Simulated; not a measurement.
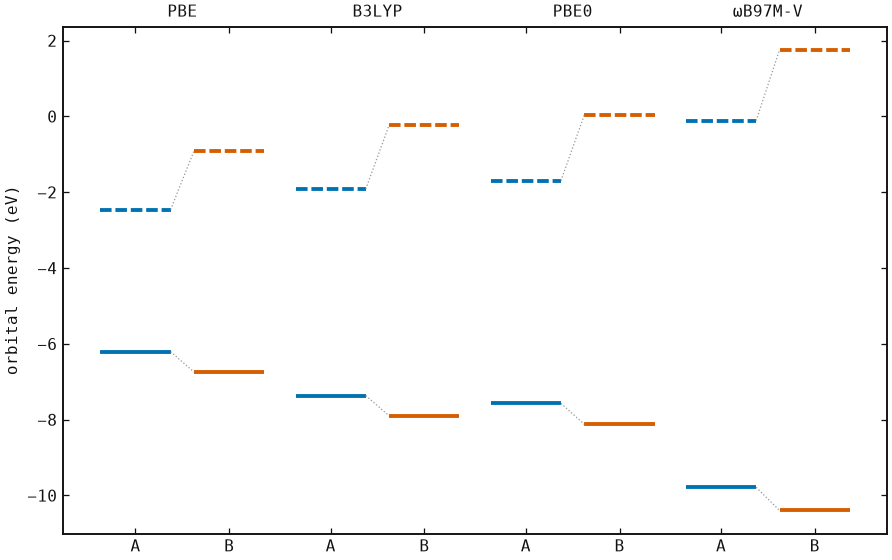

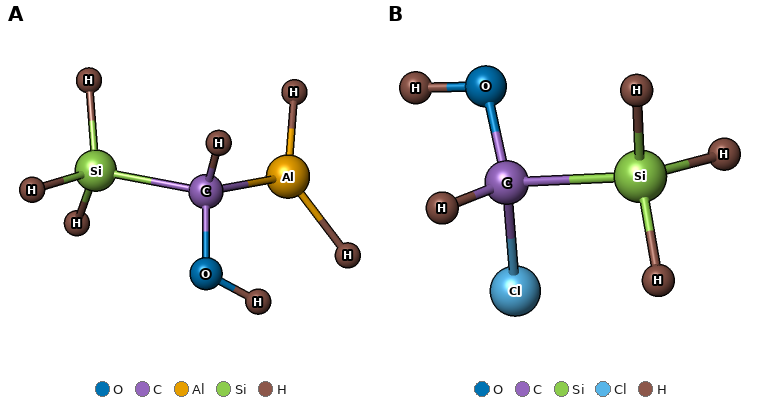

One change: A, CH₇AlOSi (SMILES O[C@@H]([AlH2])[SiH3]), becomes B, CH₅ClOSi (SMILES O[C@H]([SiH3])Cl). AlH₂ on C is replaced by Cl. HOMO (solid) and LUMO (dashed) computed in def2-TZVPP at PBE0-D4/def2-TZVP geometries, both minima by their frequencies, gas phase. Empty levels above zero depend strongly on the basis.

Q: What does the change do to HOMO and LUMO?

A: PBE: the HOMO falls by 0.54 eV, the LUMO rises by 1.55 eV, and the separation goes from 3.75 to 5.84 eV. B3LYP: the HOMO falls by 0.53 eV, the LUMO rises by 1.69 eV, and the separation goes from 5.45 to 7.68 eV. PBE0: the HOMO falls by 0.56 eV, the LUMO rises by 1.74 eV, and the separation goes from 5.87 to 8.17 eV. ωB97M-V: the HOMO falls by 0.61 eV, the LUMO rises by 1.87 eV, and the separation goes from 9.67 to 12.15 eV.

Q: Do the functionals agree on the effect?

A: They agree on the direction for both levels; the HOMO shift lies between −0.61 and −0.53 eV and the LUMO shift between 1.55 and 1.87 eV, while the separations themselves differ by up to 6.3 eV between functionals.
